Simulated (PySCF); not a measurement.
**C3H4: energy and gradient calculation**

System: C3H4, SMILES C=C=C.
Method: HF/STO-3G, RHF (PySCF 2.14.0).

The geometry comes from this level: PBE0-D4/def2-TZVP. Figures and captions count atoms from 1; the log counts them from 0 in places.

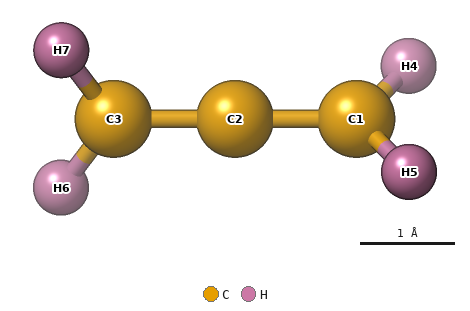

Fig. 1: The structure (ball-and-stick view, seen on its broad side; atoms are numbered from 1 in the order of the input).

The input (calc.py):
```python
import pyscf.grad
from pyscf import gto

mol = gto.Mole()
mol.atom = '''
C     -1.971117     0.625348    -1.323734
C      0.000000     0.000000     0.000000
C      1.971098    -0.625348     1.323753
H     -3.674535    -0.515328    -1.293045
H     -1.970247     2.306165    -2.497859
H      3.429532    -1.838439     0.545847
H      2.215269     0.047564     3.245038
'''
mol.unit = 'bohr'
mol.max_memory = 1860
mol.basis = 'sto-3g'
mol.verbose = 4
mol.build()

myscf = mol.RHF()
myscf.conv_tol = 1e-10
myscf.kernel()
if not myscf.converged:
    myscf = myscf.newton().run(myscf.mo_coeff, myscf.mo_occ)

energy = myscf.e_tot
print(f'total energy: {energy:.8f} hartree')
grad = myscf.Gradients().kernel()
dip = myscf.dip_moment()
pop, q = myscf.mulliken_pop()
```

Machine: 1 thread of Arm Neoverse V2, 24 GiB of memory available, shared host.

Launched with:
```bash
OMP_NUM_THREADS=1 python calc.py
```

Log:
```
PySCF version 2.14.0

[INPUT] num. atoms = 7
[INPUT] num. electrons = 22
[INPUT] charge = 0
[INPUT] spin (= nelec alpha-beta = 2S) = 0
[INPUT] symmetry False subgroup None
[INPUT] Mole.unit = bohr
[INPUT] Symbol           X                Y                Z      unit          X                Y                Z       unit  Magmom
[INPUT]  1 C     -1.043070196457   0.330919910494  -0.700489866120 AA   -1.971117000000   0.625348000000  -1.323734000000 Bohr   0.0
[INPUT]  2 C      0.000000000000   0.000000000000   0.000000000000 AA    0.000000000000   0.000000000000   0.000000000000 Bohr   0.0
[INPUT]  3 C      1.043060142090  -0.330919910494   0.700499920487 AA    1.971098000000  -0.625348000000   1.323753000000 Bohr   0.0
[INPUT]  4 H     -1.944480182728  -0.272699833749  -0.684249946694 AA   -3.674535000000  -0.515328000000  -1.293045000000 Bohr   0.0
[INPUT]  5 H     -1.042609812283   1.220369962621  -1.321810058891 AA   -1.970247000000   2.306165000000  -2.497859000000 Bohr   0.0
[INPUT]  6 H      1.814830178521  -0.972860022467   0.288849793049 AA    3.429532000000  -1.838439000000   0.545847000000 Bohr   0.0
[INPUT]  7 H      1.172269870858   0.025169784860   1.717200158169 AA    2.215269000000   0.047564000000   3.245038000000 Bohr   0.0

nuclear repulsion = 59.431131922871
number of shells = 13
number of NR pGTOs = 57
number of NR cGTOs = 19
basis = sto-3g
ecp = {}

******** <class 'pyscf.scf.hf.RHF'> ********
method = RHF
initial guess = minao
damping factor = 0
level_shift factor = 0
DIIS = <class 'pyscf.scf.diis.CDIIS'>
diis_start_cycle = 1
diis_space = 8
diis_damp = 0
SCF conv_tol = 1e-10
SCF conv_tol_grad = None
SCF max_cycles = 50
direct_scf = True
direct_scf_tol = 1e-13
Set gradient conv threshold to 1e-05
Initial guess from minao.
init E= -114.994210593483
  HOMO = -0.189587800473672  LUMO = 0.197696133501196  gap/eV = 10.53853
cycle= 1 E= -114.401633526336  delta_E= 0.593  |g|= 0.209  |ddm|= 3.38
  HOMO = -0.310969640024815  LUMO = 0.321130078149429  gap/eV = 17.20031
cycle= 2 E= -114.419922941798  delta_E= -0.0183  |g|= 0.0539  |ddm|= 0.367
  HOMO = -0.324057419846851  LUMO = 0.31180820835019  gap/eV = 17.30279
cycle= 3 E= -114.421109795874  delta_E= -0.00119  |g|= 0.0136  |ddm|= 0.116
  HOMO = -0.320952966455926  LUMO = 0.315540961305513  gap/eV = 17.31988
cycle= 4 E= -114.421157569293  delta_E= -4.78e-05  |g|= 0.00097  |ddm|= 0.0153
  HOMO = -0.320120857226377  LUMO = 0.316383840501132  gap/eV = 17.32018
cycle= 5 E= -114.421158310076  delta_E= -7.41e-07  |g|= 0.000575  |ddm|= 0.00211
  HOMO = -0.320074579330186  LUMO = 0.316452540179468  gap/eV = 17.32079
cycle= 6 E= -114.42115847681  delta_E= -1.67e-07  |g|= 5.38e-05  |ddm|= 0.0014
  HOMO = -0.320070143311324  LUMO = 0.316457137408312  gap/eV = 17.32079
cycle= 7 E= -114.421158478373  delta_E= -1.56e-09  |g|= 3e-06  |ddm|= 0.000146
  HOMO = -0.320069032273583  LUMO = 0.316457750142054  gap/eV = 17.32078
cycle= 8 E= -114.421158478378  delta_E= -4.41e-12  |g|= 3.25e-07  |ddm|= 5.89e-06
  HOMO = -0.320069036418619  LUMO = 0.316457719891852  gap/eV = 17.32078
```

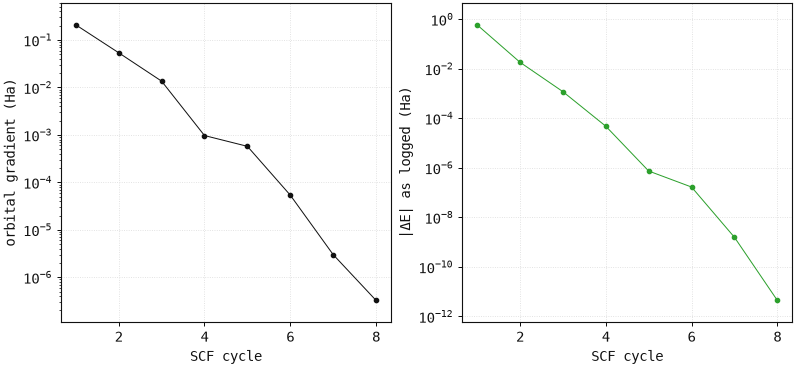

Fig. 2: Convergence of the self-consistent field: orbital gradient and size of the energy change against the SCF cycle. The residual falls at every step.

```
Extra cycle  E= -114.421158478378  delta_E= -1.71e-13  |g|= 9.01e-08  |ddm|= 4.86e-07
converged SCF energy = -114.421158478378
total energy: -114.42115848 hartree

******** <class 'pyscf.grad.rhf.Gradients'> for <class 'pyscf.scf.hf.RHF'> ********
unit = Eh/Bohr
--------------- RHF gradients ---------------
         x                y                z
0 C    -0.0163116072     0.0051740683    -0.0109504078
1 C     0.0000059624    -0.0000018960    -0.0000026667
2 C     0.0162997592    -0.0051701656     0.0109509626
3 H    -0.0009204076    -0.0028269291     0.0015608936
4 H     0.0022431007     0.0024070777    -0.0006742121
5 H     0.0004678774    -0.0015419934    -0.0029506946
6 H    -0.0017846849     0.0019598382     0.0020661250
----------------------------------------------
Dipole moment(X, Y, Z, Debye):  0.00001, -0.00001, -0.00001
 ** Mulliken pop  **
pop of  0 C 1s            1.99271
pop of  0 C 2s            1.13000
pop of  0 C 2px           0.98067
pop of  0 C 2py           1.02580
pop of  0 C 2pz           1.03981
pop of  1 C 1s            1.99431
pop of  1 C 2s            1.10180
pop of  1 C 2px           0.98727
pop of  1 C 2py           0.93332
pop of  1 C 2pz           0.95434
pop of  2 C 1s            1.99271
pop of  2 C 2s            1.13000
pop of  2 C 2px           0.99063
pop of  2 C 2py           1.05644
pop of  2 C 2pz           0.99921
pop of  3 H 1s            0.92275
pop of  4 H 1s            0.92275
pop of  5 H 1s            0.92275
pop of  6 H 1s            0.92275
 ** Mulliken atomic charges  **
charge of    0C =     -0.16899
charge of    1C =      0.02897
charge of    2C =     -0.16899
charge of    3H =      0.07725
charge of    4H =      0.07725
charge of    5H =      0.07725
charge of    6H =      0.07725
```

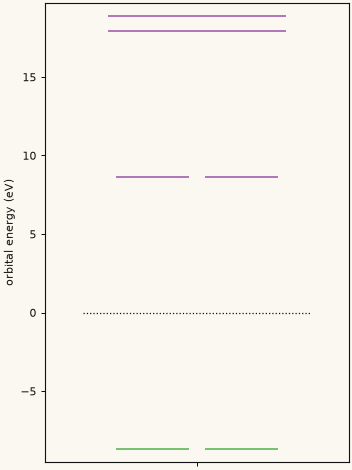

Fig. 3: Orbital energies near the frontier; the dotted line parts filled from empty levels, and levels within 0.02 eV of each other stand side by side. Highest filled −8.71 eV, lowest empty 8.61 eV, 17.32 eV apart.

Results in brief:

- outcome: converged
- total energy: −114.421158 hartree
- basis functions: 19
- largest force: 1.045 eV/Å
- HOMO: −8.71 eV
- LUMO: 8.61 eV
- dipole moment: 0.00 D
- wall time: 0.84 s
- peak memory: 0.12 GiB
